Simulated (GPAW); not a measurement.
# Eigenchannels: CO in line between two Sb chains

The transmission of CO in line between two Sb chains is taken apart here into eigenchannels, independent ways through the junction (PBE in GPAW, DZP basis). They are numbered by size at each energy, so that one number can stand for different waves at different energies. The atoms stand where they were built, without relaxation. Spin–orbit coupling is left out. Both spins are treated alike.

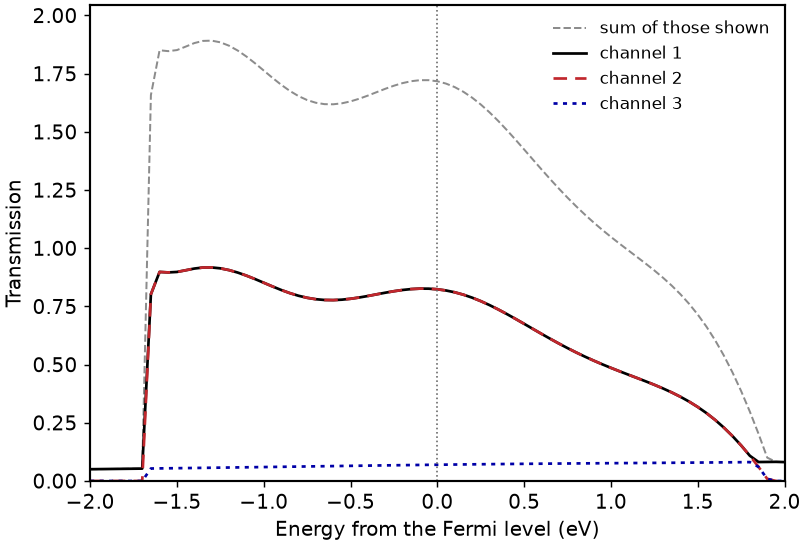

At the Fermi level channel 1, channel 2 and channel 3 pass 0.82, 0.82 and 0.07 of an electron wave for each spin. In this window channel 2 passes more than a tenth only between −1.65 and 1.80 eV. The leads are straight, evenly spaced chains, which a free chain of such atoms needn't be.

Values given without a source come from calculations.

Run time: 36 s on 1 thread of Arm Neoverse V2, shared host (GPAW, transmission, PBE, LCAO, Sb8CO, 10 atoms, k-mesh 1×1×3, basis dzp, transverse mesh 1×1).
